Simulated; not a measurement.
# States layer by layer in Ti₂CS₂ MXene monolayer

The density of states of Ti₂CS₂ MXene monolayer, projected onto the atoms of each layer (PBE-D3(BJ), 18 × 18 k-points in the plane). Symbols along the top name the layers, the dashed line is the Fermi level. The brightest or darkest 1 % of values share one colour.

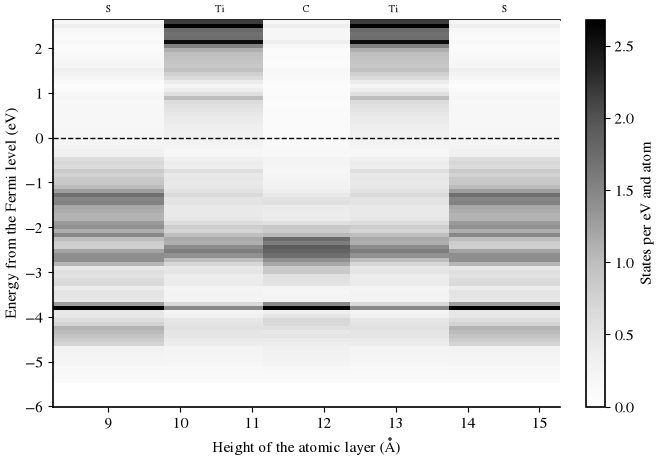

Within 1 eV of the Fermi level the Ti layers at 10.5 and 13.0 Å have the most states, 0.43 per eV and atom, and the C layer at 11.8 Å the fewest, 0.15. Only some of the empty bands were computed, so the map stops below the last of them and may lack states near its top. Whether such a sheet can be made isn't tested here.

Cost of the run (SCF, bands and DOS, PBE-D3(BJ), Ti2CS2, 5 atoms, k-mesh 18×18×1, cutoff 420 eV): 11 s of wall time on 2 threads of Intel Xeon Platinum 8488C (Sapphire Rapids), shared host.
